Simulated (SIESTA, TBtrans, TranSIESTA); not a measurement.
# Transport through Fe chain with one bond drawn out by 2.0 Å, part 4 of 5

How does Fe chain with one bond drawn out by 2.0 Å carry current as the voltage rises? The current runs along the third cell vector; the first and last atoms are layers of the leads.

SIESTA 5.4.2, TranSIESTA 5.4.2 and TBtrans 5.4.2; LDA, numerical atomic orbitals (DZP), PseudoDojo norm-conserving files converted to PSML; Green functions with half-infinite leads (the session's first sound run).

So far, conductance (G₀): step 4 (T(E) at 0 V) 0.417.

### 5. The open system under bias, bias -0.3 V

This step: LDA, numerical atomic orbitals (DZP), PseudoDojo norm-conserving files converted to PSML; open system by non-equilibrium Green functions (TranSIESTA 5.4.2).

The lower lead's level is set to -0.15 eV and the upper one's to +0.15 eV. The run starts from the density of the voltage before, since a large jump in bias often fails to converge.

DEV.fdf reads:

```
SystemLabel DEV
NumberOfAtoms 12
NumberOfSpecies 1
%block ChemicalSpeciesLabel
  1 26 Fe
%endblock ChemicalSpeciesLabel
LatticeConstant 1.0 Ang
%block LatticeVectors
  9.000000 0.000000 0.000000
  0.000000 9.000000 0.000000
  0.000000 0.000000 29.120000
%endblock LatticeVectors
AtomicCoordinatesFormat Ang
%block AtomicCoordinatesAndAtomicSpecies
  4.500000 4.500000 1.130000 1
  4.500000 4.500000 3.390000 1
  4.500000 4.500000 5.650000 1
  4.500000 4.500000 7.910000 1
  4.500000 4.500000 10.170000 1
  4.500000 4.500000 12.430000 1
  4.500000 4.500000 16.690000 1
  4.500000 4.500000 18.950000 1
  4.500000 4.500000 21.210000 1
  4.500000 4.500000 23.470000 1
  4.500000 4.500000 25.730000 1
  4.500000 4.500000 27.990000 1
%endblock AtomicCoordinatesAndAtomicSpecies
%block DM.InitSpin
  1 3.00
  2 3.00
  3 3.00
  4 3.00
  5 3.00
  6 3.00
  7 3.00
  8 3.00
  9 3.00
  10 3.00
  11 3.00
  12 3.00
%endblock DM.InitSpin
XC.Functional LDA
XC.Authors PW92
PAO.BasisSize DZP
PAO.EnergyShift 0.01 Ry
PAO.SplitNorm 0.15
Mesh.Cutoff 300 Ry
ElectronicTemperature 300 K
Spin polarized
MaxSCFIterations 120
SCF.MustConverge true
SCF.DM.Tolerance 0.002
SCF.H.Tolerance 0.03 eV
TS.SCF.DM.Tolerance 0.0001
TS.SCF.H.Tolerance 3.675e-04 Ry
SCF.Mixer.Method Pulay
SCF.Mixer.Weight 0.05
SCF.Mixer.History 4
WriteMullikenPop 1
%block kgrid.MonkhorstPack
  1 0 0 0.0
  0 1 0 0.0
  0 0 6 0.0
%endblock kgrid.MonkhorstPack
%block TS.Elecs
  Left
  Right
%endblock TS.Elecs
%block TS.Elec.Left
  HS ELEC.TSHS
  DM-init bulk
  chemical-potential Left
  semi-inf-direction -A3
  electrode-position 1
  bulk true
  Eta 0.0001 eV
  Out-of-core true
  tbt.Out-of-core false
%endblock TS.Elec.Left
%block TS.Elec.Right
  HS ELEC.TSHS
  DM-init bulk
  chemical-potential Right
  semi-inf-direction +A3
  electrode-position end -1
  bulk true
  Eta 0.0001 eV
  Out-of-core true
  tbt.Out-of-core false
%endblock TS.Elec.Right
%block TS.ChemPots
  Left
  Right
%endblock TS.ChemPots
%block TS.ChemPot.Left
  mu V/2
  contour.eq
    begin
      C-Left
      T-Left
    end
%endblock TS.ChemPot.Left
%block TS.Contour.C-Left
  part circle
  from -110.0 eV + V/2 to -10 kT + V/2
  points 40
  method g-legendre
%endblock TS.Contour.C-Left
%block TS.Contour.T-Left
  part tail
  from prev to inf
  points 10
  method g-fermi
%endblock TS.Contour.T-Left
%block TS.ChemPot.Right
  mu -V/2
  contour.eq
    begin
      C-Right
      T-Right
    end
%endblock TS.ChemPot.Right
%block TS.Contour.C-Right
  part circle
  from -110.0 eV - V/2 to -10 kT - V/2
  points 40
  method g-legendre
%endblock TS.Contour.C-Right
%block TS.Contour.T-Right
  part tail
  from prev to inf
  points 10
  method g-fermi
%endblock TS.Contour.T-Right
TS.Elecs.Neglect.Principal true
TS.Contours.Eq.Pole 2.5 eV
%block TS.Contours.nEq
  neq
%endblock TS.Contours.nEq
%block TS.Contour.nEq.neq
  part line
  from -|V|/2 - 5 kT to |V|/2 + 5 kT
  delta 0.02 eV
  method mid-rule
%endblock TS.Contour.nEq.neq
SaveElectrostaticPotential true
DM.UseSaveDM true
SolutionMethod transiesta
TS.Voltage -0.3 eV
TS.SCF.dQ.Converge false
TS.Contours.nEq.Eta 0.005 eV
```

Started as:

```console
OMP_NUM_THREADS=1 mpirun -n 4 siesta DEV.fdf > main.scf-0.3.out
```

The log of the run:

```text
[set-up: chosen lines alone; mixer, timer, moment and ruler lines and repeats of a warning are left out throughout]
                           *  WELCOME TO SIESTA  *
reinit: Reading from file DEV.fdf
reinit: System Label: DEV
Semicore shell(s) with  8 electrons included in the valence for Fe
# WARNING: This information might be incomplete!
siesta: System type = chain
initatomlists: Number of atoms, orbitals, and projectors:     12   228   216
redata: Spin configuration                          = collinear
redata: Mesh Cutoff                                 =   300.0000 Ry
redata: Max. number of SCF Iter                     =      120
Total number of electrons:   192.000000
siesta: k-grid: Number of k-points = 4
ts: Voltage                                         =   -0.3000 Volts
ts: Electronic temperature                          =  300.000000 K
ts: Solution method                                 =    BTD
ts:           >> Electrodes <<
ts: >> Left
ts:   Semi-infinite direction for electrode         = negative wrt. E3
ts:   Chemical shift                                =   -0.150000 eV
ts:   Electronic temperature                        =  300.000000 K
ts:   Bulk H, S in electrode region                 =    T
ts: >> Right
ts:   Semi-infinite direction for electrode         = positive wrt. E3
ts:   Chemical shift                                =    0.150000 eV
ts:   Electronic temperature                        =  300.000000 K
ts:   Bulk H, S in electrode region                 =    T
ts:            >> Residual contour <<
ts:    Number of poles                              =   16
ts:    Number of poles                              =   16
ts:          >> Equilibrium contour <<
ts:         >> non-Equilibrium contour <<
 Left principal cell is perfect!
 Right principal cell is perfect!
Attempting to read DM, EDM from TSDE file... Succeeded...
                     *  WELCOME TO TRANSIESTA  *
InitMesh: MESH = 96 x 96 x 320 = 2949120
InitMesh: Mesh cutoff (required, used) =   300.000   314.456 Ry
[...]
transiesta: Charge distribution, target =    192.00000
Total charge                  [Q]  :    116.50590     75.48836    191.99426
Device                        [D]  :     38.72104     24.72708
Left                          [E1] :    38.50949     24.90554
Left                 / device [C1] :     0.26271      0.30285
Right                         [E2] :    38.50949     24.90554
Right                / device [C2] :     0.26270      0.30285
Other                         [O]  :      0.24047      0.34450
Excess charge                [dQ]  : -5.74078E-03
ts-q:         D        E1        C1        E2        C2         dQ    Qup-Qdn
ts-q:    64.761    63.415     0.518    63.415     0.609  0.130E+01  0.397E+02
[...]
iscf     Eharris(eV)        E_KS(eV)     FreeEng(eV)     dDmax    Ef(eV) dHmax(eV)
ts-scf:    1   -51754.709686   -51797.915953   -51797.915953  0.781845 -3.239968 35.499403
ts-q:    59.952    63.415     0.554    63.415     0.122 -0.396E+01  0.439E+02
ts-scf:    2   -51487.995151   -51737.913489   -51737.913489  0.864561 -3.239968 55.759273
ts-q:    64.471    63.415     0.587    63.415     0.607  0.108E+01  0.399E+02
ts-scf:    3   -51745.626449   -51784.335228   -51784.335228  1.031424 -3.239968 42.127612
ts-q:    62.221    63.415     0.545    63.415     0.601 -0.122E+01  0.421E+02
ts-scf:    4   -51776.166516   -51804.435261   -51804.435261  1.036618 -3.239968 22.908981
ts-q:    62.476    63.415     0.553    63.415     0.583 -0.973E+00  0.419E+02
ts-scf:    5   -51812.282133   -51808.267175   -51808.267175  0.096635 -3.239968 17.427760
ts-q:    64.199    63.415     0.565    63.415     0.567  0.747E+00  0.403E+02
ts-scf:    6   -51793.226526   -51811.997209   -51811.997209  0.460217 -3.239968 20.461564
ts-q:    62.791    63.415     0.558    63.415     0.581 -0.655E+00  0.416E+02
ts-scf:    7   -51793.904377   -51811.531297   -51811.531297  0.459546 -3.239968 12.561563
ts-q:    63.464    63.415     0.567    63.415     0.577  0.230E-01  0.410E+02
ts-scf:    8   -51818.202633   -51815.732145   -51815.732145  0.127696 -3.239968  2.222219
[...]
[... cut ...]
[...]
ts-q:    63.450    63.415     0.562    63.415     0.567 -0.594E-02  0.410E+02
ts-scf:   20   -51815.558585   -51815.557116   -51815.557116  0.001751 -3.239968  0.059005
ts-q:    63.451    63.415     0.562    63.415     0.568 -0.447E-02  0.410E+02
ts-scf:   21   -51815.585946   -51815.571399   -51815.571399  0.003931 -3.239968  0.044320
ts-q:    63.448    63.415     0.562    63.415     0.568 -0.623E-02  0.410E+02
ts-scf:   22   -51815.591124   -51815.581427   -51815.581427  0.003020 -3.239968  0.017215
ts-q:    63.449    63.415     0.562    63.415     0.568 -0.567E-02  0.410E+02
ts-scf:   23   -51815.581040   -51815.581201   -51815.581201  0.000936 -3.239968  0.012004
ts-q:    63.448    63.415     0.562    63.415     0.568 -0.629E-02  0.410E+02
ts-scf:   24   -51815.578898   -51815.580093   -51815.580093  0.000349 -3.239968  0.010117
ts-q:    63.448    63.415     0.562    63.415     0.568 -0.584E-02  0.410E+02
ts-scf:   25   -51815.581240   -51815.580660   -51815.580660  0.000379 -3.239968  0.015051
ts-q:    63.449    63.415     0.562    63.415     0.568 -0.548E-02  0.410E+02
ts-scf:   26   -51815.580900   -51815.580743   -51815.580743  0.000120 -3.239968  0.014856
ts-q:    63.449    63.415     0.562    63.415     0.568 -0.555E-02  0.410E+02
ts-scf:   27   -51815.579406   -51815.580081   -51815.580081  0.000098 -3.239968  0.012964
ts-q:    63.449    63.415     0.562    63.415     0.568 -0.568E-02  0.410E+02
ts-scf:   28   -51815.575164   -51815.577632   -51815.577632  0.000179 -3.239968  0.009997
ts-q:    63.448    63.415     0.562    63.415     0.568 -0.610E-02  0.410E+02
ts-scf:   29   -51815.564490   -51815.571091   -51815.571091  0.000279 -3.239968  0.008190
ts-q:    63.448    63.415     0.562    63.415     0.568 -0.606E-02  0.410E+02
ts-scf:   30   -51815.569217   -51815.570154   -51815.570154  0.000328 -3.239968  0.004332
ts-q:    63.449    63.415     0.562    63.415     0.568 -0.564E-02  0.410E+02
ts-scf:   31   -51815.575003   -51815.572540   -51815.572540  0.000211 -3.239968  0.007676
ts-q:    63.449    63.415     0.562    63.415     0.568 -0.602E-02  0.410E+02
ts-scf:   32   -51815.564775   -51815.568690   -51815.568690  0.000130 -3.239968  0.001635
ts-q:    63.449    63.415     0.562    63.415     0.568 -0.602E-02  0.410E+02
ts-scf:   33   -51815.568735   -51815.568713   -51815.568713  0.000064 -3.239968  0.001814
SCF Convergence by DM+H criterion
max |DM_out - DM_in|         :     0.0000636194
max |H_out - H_in|      (eV) :     0.0018137446
     Q(TS) - Q(dev)          :    -0.0060192945
SCF cycle converged after 33 iterations
[...]
siesta: E_KS(eV) =           -40820.1433
[...]
Max    2.065572    constrained
[...]
Max    2.065572    constrained
[...]
transiesta: Charge distribution, target =    192.00000
Total charge                  [Q]  :    116.50678     75.48720    191.99398
Device                        [D]  :     38.72157     24.72708
Left                          [E1] :    38.50949     24.90554
Left                 / device [C1] :     0.26365      0.29854
Right                         [E2] :    38.50949     24.90554
Right                / device [C2] :     0.26212      0.30600
Other                         [O]  :      0.24047      0.34450
Excess charge                [dQ]  : -6.01929E-03
[...]
siesta: Final energy (eV):
siesta:  Band Struct. =   -6719.646518
siesta:       Kinetic =   18963.615378
siesta:       Hartree =   33408.670745
siesta:         Edftu =       0.000000
siesta:       Eso     =       0.000000
siesta:    Ext. field =       0.000000
siesta:         Exch. =   -5288.327936
siesta:         Corr. =    -434.951918
siesta:     Bulk bias =       0.000000
siesta:   Exch.-corr. =   -5723.279854
siesta:  Ion-electron =  -86726.529687
siesta:       Ion-ion =    -742.619930
siesta:       Ekinion =       0.000000
siesta: D3 dispersion =       0.000000
siesta:         Total =  -40820.143350
ts:         E-dN  =      -0.069698
ts:     Band Stru =   -2241.505434
ts:       Kinetic =    6329.318798
ts:      Ion-elec =  -85087.658471
ts:         Total =  -51815.568713
siesta:         Fermi =      -3.239968
siesta: Atomic forces (eV/Ang):
siesta:      1   -0.000000   -0.000000    0.118921
siesta:      2   -0.000000   -0.000000    0.014226
siesta:      3   -0.000000   -0.000000   -0.145337
siesta:      4   -0.000000   -0.000000   -0.740925
siesta:      5   -0.000000   -0.000000    1.686776
siesta:      6   -0.000000   -0.000000   -1.994478
siesta:      7   -0.000000   -0.000000    2.065572
siesta:      8   -0.000000   -0.000000   -1.506915
siesta:      9   -0.000000   -0.000000    0.422652
siesta:     10   -0.000000   -0.000000    0.075158
siesta:     11   -0.000000   -0.000000   -0.018922
siesta:     12   -0.000000   -0.000000    0.106619
siesta: ----------------------------------------
siesta:    Tot   -0.000000   -0.000000    0.083346
[...]
WARNING: BASIS_ENTHALPY and BASIS_HARRIS_ENTHALPY files are deprecated. They will be removed in future releases.
[...]
Mulliken Atomic Populations:
Atom #   charge [q] valence [e]      Sz [e]  Species
     1    -0.000000   16.000000    3.374979  Fe
     2    -0.000000   16.000000    3.374979  Fe
     3     0.001755   15.998245    3.374710  Fe
     4     0.009636   15.990364    3.409819  Fe
     5    -0.094088   16.094088    3.365673  Fe
     6     0.105298   15.894702    3.638954  Fe
     7     0.076056   15.923944    3.608085  Fe
     8    -0.101063   16.101063    3.342398  Fe
     9     0.007267   15.992733    3.405483  Fe
    10     0.001158   15.998842    3.374550  Fe
    11     0.000000   16.000000    3.374979  Fe
    12     0.000000   16.000000    3.374979  Fe
-------------------------------------------
 Total     0.006019               41.019588
[...]
dhscf: Vacuum level (max, mean) =    0.102679   -0.114447 eV
[...]
Job completed
Job completed
```

Elapsed: 20 s, on 4 MPI ranks of Arm Neoverse V2, shared host; peak memory 1 GiB.

Numbers from this step:

* excess charge of the open region: -0.00602 e

Electrostatic, mean over the points within 1.5 Å of the atoms' projections. The potential energy less that at 0 V, bias -0.3 V by z:

| z (Å) | potential energy less that at 0 V, bias -0.3 V (eV) |
| --- | --- |
| 0 | -0.150 |
| 2 | -0.144 |
| 4 | -0.139 |
| 6 | -0.138 |
| 8 | -0.148 |
| 10 | -0.148 |
| 12 | -0.130 |
| 14 | -0.0581 |
| 16 | 0.130 |
| 18 | 0.111 |
| 20 | 0.147 |
| 22 | 0.140 |
| 24 | 0.138 |
| 26 | 0.142 |
| 28 | 0.148 |

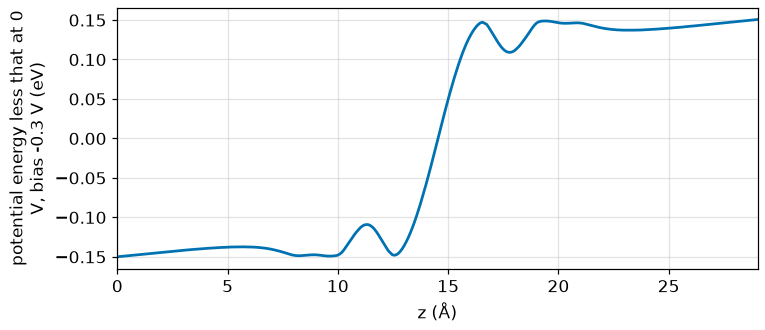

Potential energy less that at 0 V, bias -0.3 V, plotted against z.

Mulliken moment by atom:

| atom | Mulliken moment (μB) |
| --- | --- |
| Fe1 | 3.37 |
| Fe2 | 3.37 |
| Fe3 | 3.37 |
| Fe4 | 3.41 |
| Fe5 | 3.37 |
| Fe6 | 3.64 |
| Fe7 | 3.61 |
| Fe8 | 3.34 |
| Fe9 | 3.40 |
| Fe10 | 3.38 |
| Fe11 | 3.37 |
| Fe12 | 3.37 |

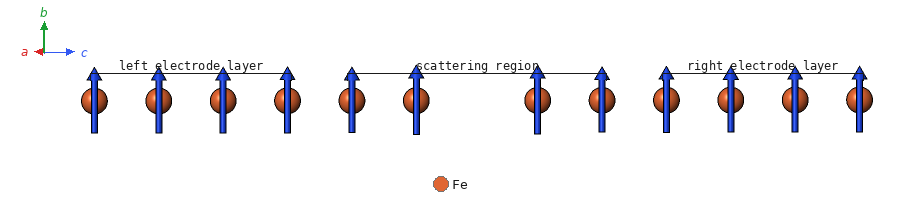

Mulliken moment as arrows, the longest 3.64 μB. Up and down stand for the sign. Arrows give size and sign along the axis of quantisation, drawn up and down the page.

The open region is not held to a fixed charge; it ends 0.0060 electron under neutrality, which is small.

### 6. Transmission and current under bias, bias -0.3 V

This step: LDA, numerical atomic orbitals (DZP), PseudoDojo norm-conserving files converted to PSML; open system by non-equilibrium Green functions (TBtrans 5.4.2).

The transmission is formed anew from the Hamiltonian under bias, and the current is its integral weighted by the difference of the leads' Fermi functions.

TBT.fdf reads:

```
TS.Voltage -0.3 eV
%block TBT.k
  1 0 0 0.0
  0 1 0 0.0
  0 0 1 0.0
%endblock TBT.k
%block TBT.Contour.line
  from -2.0125 eV to 2.0125 eV
  delta 0.025 eV
  method mid-rule
%endblock TBT.Contour.line
TBT.T.Bulk true
TBT.DOS.Gf true
TBT.T.Eig 3
TBT.Elecs.Eta 0.0001 eV
TBT.DOS.A true
TBT.Current.Orb true
%include DEV.fdf
```

Started as:

```console
OMP_NUM_THREADS=1 mpirun -n 4 tbtrans TBT.fdf > main.tbt-0.3.out
```

The log of the run:

```text
[set-up: chosen lines alone; mixer, timer, moment and ruler lines and repeats of a warning are left out throughout]
                           *  WELCOME TO TBtrans  *
reinit: Reading from file TBT.fdf
reinit: System Label: DEV
tbt: Number of transport k-points = 1
tbt: Electronic temperature (reference)             =  300.0000 K
tbt: Voltage                                        =   -0.3000 Volts
tbt:           >> Electrodes <<
tbt: >> Left
tbt:   Chemical shift                               =   -0.150000 eV
tbt:   Electronic temperature                       =  300.000000 K
tbt:   Electrode self-energy imaginary Eta          =  0.1000E-03 eV
tbt: >> Right
tbt:   Chemical shift                               =    0.150000 eV
tbt:   Electronic temperature                       =  300.000000 K
tbt:   Electrode self-energy imaginary Eta          =  0.1000E-03 eV
ts:              >> TBtrans contour <<
 Left principal cell is perfect!
 Right principal cell is perfect!
Region (4): [A]-device
  [ 5 -- 8 ]
  [ 1 -- 4 ]
  [ 5 -- 6 ]
  [ 9 -- 12 ]
  [ 7 -- 8 ]
Region (3): [TRI] device region
tbt: [memory] sum of electrode and sparse: 835.602 kB
tbt: Estimated file size of DEV.TBT_UP.nc: 2.291 MB
[...]
Currents (ensure entire Fermi function window):
Left -> Right, V [V] / I [A]: -.300000     V / -.549858E-05 A
Left -> Right, V [V] / P [W]: -.300000     V / -.843920E-06 W
[...]
tbt: Estimated file size of DEV.TBT_DN.nc: 2.291 MB
[...]
Currents (ensure entire Fermi function window):
Left -> Right, V [V] / I [A]: -.300000     V / -.422243E-05 A
Left -> Right, V [V] / P [W]: -.300000     V / -.657007E-06 W
```

Wall time 4.2 s (4 MPI ranks); peak memory 0.19 GiB.

This step gave:

```
transmission of spin down : 0.3625
current                   : -9.72e-6 A, both spins
```

Each spin; bias -0.3 V. The transmission by energy, zero at the mean Fermi level:

| energy (eV) | up | down |
| --- | --- | --- |
| -2.000 | 0.207 | 0.0774 |
| -1.500 | 0.286 | 0.124 |
| -1.000 | 0.344 | 0.194 |
| -0.500 | 0.399 | 0.279 |
| 0.000 | 0.473 | 0.362 |
| 0.500 | 0.572 | 0.485 |
| 1.000 | 0.703 | 0.622 |
| 1.500 | 0.931 | 0.746 |
| 2.000 | 1.10 | 0.988 |

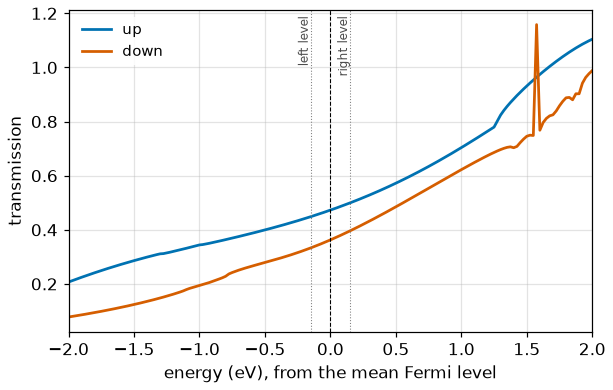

Transmission against energy.

The current is -9.72 μA for both spins, so I/V is 0.418 G0. TBtrans prints each spin apart. By hand: Landauer's sum over the window from -0.15 to 0.15 eV: T (mean of the spins) at five even points is 0.391, 0.404, 0.418, 0.432, 0.448, Simpson's rule gives a mean of 0.418, and I ≈ 77.48 µS × 0.418 × -0.3 V = -9.72 μA, with sharp Fermi edges.

### 7. The open system under bias, bias -0.6 V

This step: LDA, numerical atomic orbitals (DZP), PseudoDojo norm-conserving files converted to PSML; open system by non-equilibrium Green functions (TranSIESTA 5.4.2).

The bias moves on to -0.6 V from the last converged density.

DEV.fdf: that of step 5 with these lines changed.

```diff
@@ -148,3 +148,3 @@
 SolutionMethod transiesta
-TS.Voltage -0.3 eV
+TS.Voltage -0.6 eV
 TS.SCF.dQ.Converge false
```

Started as:

```console
OMP_NUM_THREADS=1 mpirun -n 4 siesta DEV.fdf > main.scf-0.6.out
```

The log of the run:

```text
[...]
initatomlists: Number of atoms, orbitals, and projectors:     12   228   216
siesta: k-grid: Number of k-points = 4
ts: Voltage                                         =   -0.6000 Volts
Attempting to read DM, EDM from TSDE file... Succeeded...
InitMesh: MESH = 96 x 96 x 320 = 2949120
[...]
iscf     Eharris(eV)        E_KS(eV)     FreeEng(eV)     dDmax    Ef(eV) dHmax(eV)
[...]
ts-scf:   33   -51815.551758   -51815.551927   -51815.551927  0.000258 -3.239968  0.006305
ts-q:    63.449    63.415     0.559    63.415     0.570 -0.676E-02  0.410E+02
[...]
ts-q:    63.450    63.415     0.559    63.415     0.570 -0.662E-02  0.410E+02
ts-scf:   36   -51815.547800   -51815.547230   -51815.547230  0.000068 -3.239968  0.002329
[...]
SCF Convergence by DM+H criterion
max |DM_out - DM_in|         :     0.0000682380
max |H_out - H_in|      (eV) :     0.0023287780
     Q(TS) - Q(dev)          :    -0.0066222911
SCF cycle converged after 36 iterations
Total charge                  [Q]  :    116.50615     75.48722    191.99338
Excess charge                [dQ]  : -6.62229E-03
siesta:         Total =  -40820.121866
siesta:         Fermi =      -3.239968
dhscf: Vacuum level (max, mean) =    0.253350   -0.115193 eV
Job completed
```

It took 23 s on 4 MPI ranks; peak memory 1 GiB.

Electrostatic, mean over the points within 1.5 Å of the atoms' projections. Table of potential energy less that at 0 V, bias -0.6 V by z:

| z (Å) | potential energy less that at 0 V, bias -0.6 V (eV) |
| --- | --- |
| 0 | -0.300 |
| 2 | -0.289 |
| 4 | -0.279 |
| 6 | -0.276 |
| 8 | -0.297 |
| 10 | -0.295 |
| 12 | -0.260 |
| 14 | -0.114 |
| 16 | 0.258 |
| 18 | 0.222 |
| 20 | 0.293 |
| 22 | 0.278 |
| 24 | 0.275 |
| 26 | 0.284 |
| 28 | 0.295 |

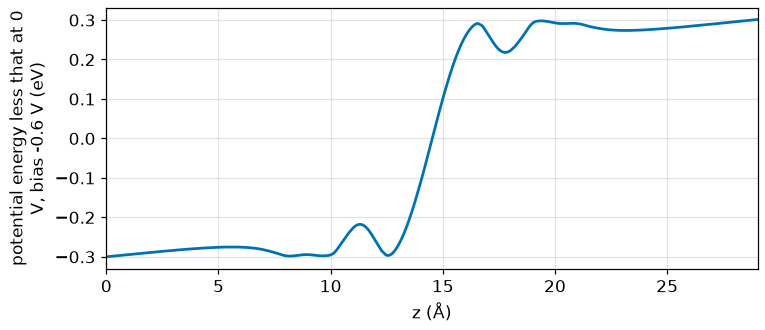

Potential energy less that at 0 V, bias -0.6 V against z.

The open region is not held to a fixed charge; it ends 0.0066 electron under neutrality, which is small.

(Part 4 of 5 ends here.)

[Logs are printed without paths, hosts, clocks, repeated set-up lines and the standing remarks that a program may print on its own settings, such as how far it seeks lower states.]

[Hosts, paths, dates, database ids (printed as entryN), source tags and the programs' standing remarks are cut or masked in the printed files.]

[The hand estimate by Mott's formula is printed only where it lies within 25 % of the full integral.]
